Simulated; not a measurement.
# F at a quarter monolayer on different metals

How does the change of the work function by F depend on the metal face under it?

**Method.** Plane waves with PAW datasets (the program's set soft_2), PBE; unreconstructed slabs of 4 or 5 layers at the tabulated experimental lattice constant with the lower two held, one adsorbate in a 2×2 cell relaxed from the site named, 6×6 k-points (12×12 for the clean 1×1 cell), 18 Å of vacuum, dipole correction. The dipole per adsorbate is the change of the cell's dipole; electronegativities are Pauling's.

What came out:

```
    system  starting site  electronegativity, adsorbate less metal  clean (eV)  covered (eV)  change (eV)  dipole per adsorbate (D)
F/Hf(0001)            fcc                                    +2.68        4.33          4.02        −0.31                     +0.29
F/Zr(0001)            fcc                                    +2.65        4.17          3.89        −0.27                     +0.26
 F/Ta(110)         hollow                                    +2.48        4.77          4.51        −0.26                     +0.20
F/Mg(0001)            fcc                                    +2.67        3.79          3.69        −0.10                     +0.08
  F/W(110)         hollow                                    +1.62        4.84          4.86        +0.02                      0.00
  F/W(100)         hollow                                    +1.62        4.14          4.20        +0.06                     −0.08
 F/Mo(110)         hollow                                    +1.82        4.60          4.66        +0.07                     −0.07
 F/Ni(100)         hollow                                    +2.07        4.88          5.33        +0.45                     −0.29
 F/Mo(100)         hollow                                    +1.82        3.83          4.28        +0.45                     −0.46
 F/Cu(110)         hollow                                    +2.08        4.43          4.96        +0.52                     −0.58
F/Ru(0001)            fcc                                    +1.78        5.05          5.60        +0.56                     −0.41
 F/Ni(111)            fcc                                    +2.07        5.07          5.68        +0.61                     −0.35
 F/Ir(111)            fcc                                    +1.78        5.49          6.12        +0.63                     −0.41
 F/Pt(100)         hollow                                    +1.70        5.66          6.35        +0.69                     −0.56
 F/Cu(100)         hollow                                    +2.08        4.57          5.27        +0.70                     −0.52
 F/Pt(111)            fcc                                    +1.70        5.70          6.58        +0.88                     −0.60
 F/Ag(100)         hollow                                    +2.05        4.24          5.15        +0.91                     −0.84
 F/Pd(111)            fcc                                    +1.78        5.27          6.21        +0.94                     −0.67
```

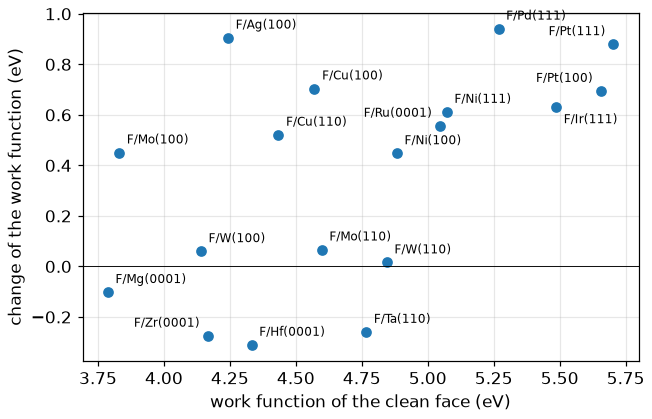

Change of the work function at 0.25 ML.

What this shows: The change runs from −0.31 eV (F/Hf(0001)) to +0.94 eV (F/Pd(111)); falls of over 0.15 eV: 3, rises: 11, in between: 4. The covered faces span 3.69 to 6.58 eV and the clean ones 3.79 to 5.70 eV; covered follows clean with a slope of 1.39, where 0 would mean that the adsorbate alone sets the work function and 1 a step that doesn't depend on the clean value; the points scatter about that line by 0.35 eV. A positive dipole has its positive end outwards. Worked for F/Pd(111): −0.67 D is −0.139 e·Å, one in 26.2 Å², and the Helmholtz step −180.95 V·Å × p/A is +0.96 eV against a change of +0.94 eV; what is left is a shift on the thin slab's other side.

**Limits.** A quarter monolayer means unlike densities on unlike faces. One starting site was run; real layers may sit elsewhere, sink into the surface or rebuild it. Changes under about 0.15 eV are within the error of slabs this thin. Only Ni was run with spin. The table is a selection: not every member that was run is listed.

Wall times in the study that this comes from, which may hold more runs than are used here (cutoff 420 eV), on shared hosts:

| run | level | formula | atoms | k-mesh | hardware | runs | wall time |
| --- | --- | --- | --- | --- | --- | --- | --- |
| relaxation of atoms | PBE | various | 4 to 37 | 4×4×1 to 12×12×1 | 4 threads of Arm Neoverse V1 | 17 | 13 s to 49 min each |
| relaxation of atoms and DOS | PBE | various | 17 to 18 | 6×6×1 | 4 threads of Arm Neoverse V1 | 11 | 2.9 to 16 min each |
| relaxation of atoms | PBE | Mg; Mg4F | 4 to 5 | 12×12×1 | 2 threads of Arm Neoverse N1 | 2 | 12 to 26 s each |
| relaxation of atoms and DOS | PBE | Mg16F | 17 | 6×6×1 | 2 threads of Arm Neoverse N1 | 1 | 3.5 min |
| relaxation of atoms | PBE | W; W4F; W5F | 4 to 6 | 12×12×1 | 4 threads of Intel Xeon Platinum 8259CL at 2.50GHz (Skylake/Cascade Lake) | 4 | 24 to 49 s each |
| relaxation of atoms and DOS | PBE | W16F; W20F | 17 to 21 | 6×6×1 | 4 threads of Intel Xeon Platinum 8259CL at 2.50GHz (Skylake/Cascade Lake) | 2 | 3.2 to 6 min each |
| relaxation of atoms | PBE | Mo; Mo4F | 4 to 5 | 12×12×1 | 4 threads of AMD EPYC 7R43 (Zen 3) | 2 | 25 to 42 s each |
| relaxation of atoms and DOS | PBE | Mo16F | 17 | 6×6×1 | 4 threads of AMD EPYC 7R43 (Zen 3) | 1 | 4.1 min |
| relaxation of atoms | PBE, spin-polarised | Ni; Ni36F; Ni4F | 4 to 37 | 4×4×1 to 12×12×1 | 4 threads of Arm Neoverse V1 | 3 | 46 s to 60 min each |
| relaxation of atoms and DOS | PBE, spin-polarised | Ni16F; Ni8F | 17 to 18 | 6×6×1 | 4 threads of Arm Neoverse V1 | 2 | 13 to 14 min each |
| relaxation of atoms | PBE | Ru; Ru4F | 4 to 5 | 12×12×1 | 4 threads of Intel Xeon Platinum 8488C (Sapphire Rapids) | 2 | 5.2 to 8.7 s each |
| relaxation of atoms and DOS | PBE | Ru16F | 17 | 6×6×1 | 4 threads of Intel Xeon Platinum 8488C (Sapphire Rapids) | 1 | 48 s |
| relaxation of atoms | PBE, spin-polarised | Ni; Ni4F | 4 to 5 | 12×12×1 | 4 threads of AMD EPYC 9R45 (Zen 5) | 2 | 7.1 to 14 s each |
| relaxation of atoms and DOS | PBE, spin-polarised | Ni16F | 17 | 6×6×1 | 4 threads of AMD EPYC 9R45 (Zen 5) | 1 | 95 s |
| relaxation of atoms | PBE | Ir; Ir4F | 4 to 5 | 12×12×1 | 4 threads of Intel Xeon 6975P-C (Granite Rapids) | 2 | 5.3 to 11 s each |
| relaxation of atoms and DOS | PBE | Ir16F | 17 | 6×6×1 | 4 threads of Intel Xeon 6975P-C (Granite Rapids) | 1 | 63 s |
| relaxation of atoms | PBE | Cu; Cu4F | 4 to 5 | 12×12×1 | 4 threads of Intel Xeon Platinum 8375C at 2.90GHz (Ice Lake) | 2 | 13 to 28 s each |
| relaxation of atoms and DOS | PBE | Cu16F | 17 | 6×6×1 | 4 threads of Intel Xeon Platinum 8375C at 2.90GHz (Ice Lake) | 1 | 2.3 min |
| relaxation of atoms | PBE | various | 4 to 5 | 12×12×1 | 4 threads of Arm Neoverse V2 | 6 | 11 to 25 s each |
| relaxation of atoms and DOS | PBE | Pt16F; Ag16F; Pd16F | 17 | 6×6×1 | 4 threads of Arm Neoverse V2 | 3 | 2.6 to 3.1 min each |

[Logs are printed without paths, hosts, clocks, repeated set-up lines and the standing remarks that a program may print on its own settings, such as how far it seeks lower states.]
